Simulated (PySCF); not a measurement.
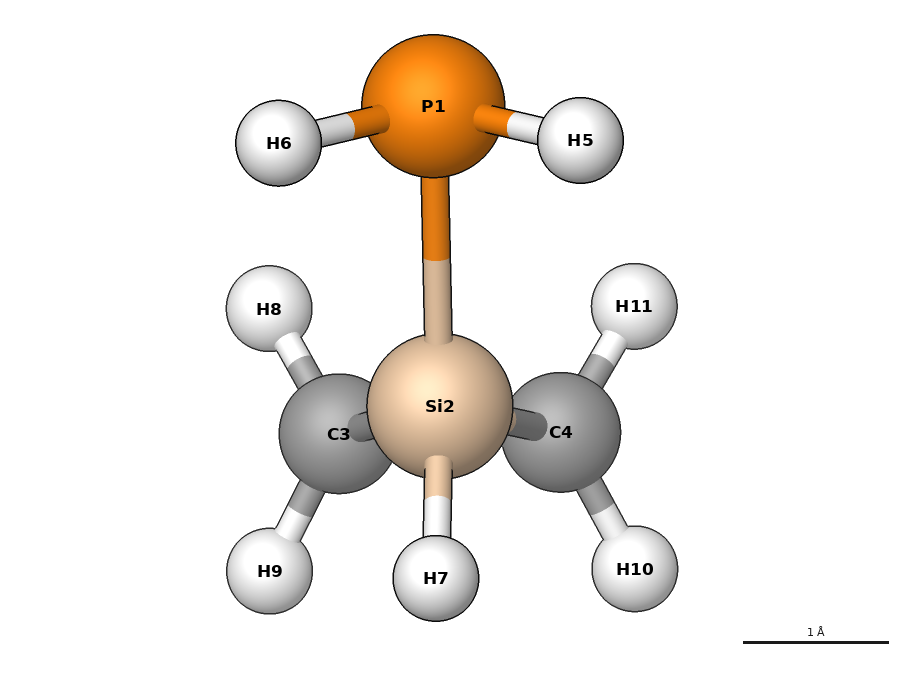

Atoms carry their numbers in the input. The computed structure is the end point of a PBE0-D3(BJ)/def2-SVP optimisation. No frequency run is at hand to confirm it as a minimum.

List the bonds and their lengths.

| bond | length (Å) | order |
| --- | --- | --- |
| P1–Si2 | 2.240 | single |
| P1–H5 | 1.429 | single |
| P1–H6 | 1.429 | single |
| Si2–C3 | 1.866 | single |
| Si2–C4 | 1.866 | single |
| Si2–H7 | 1.487 | single |
| C3–C4 | 1.532 | single |
| C3–H8 | 1.095 | single |
| C3–H9 | 1.095 | single |
| C4–H10 | 1.095 | single |
| C4–H11 | 1.095 | single |

Time and hardware: the PBE0-D3(BJ)/def2-SVP geometry optimisation behind this (11 atoms in its input) took 15 s of wall time on one thread (processor not recorded).
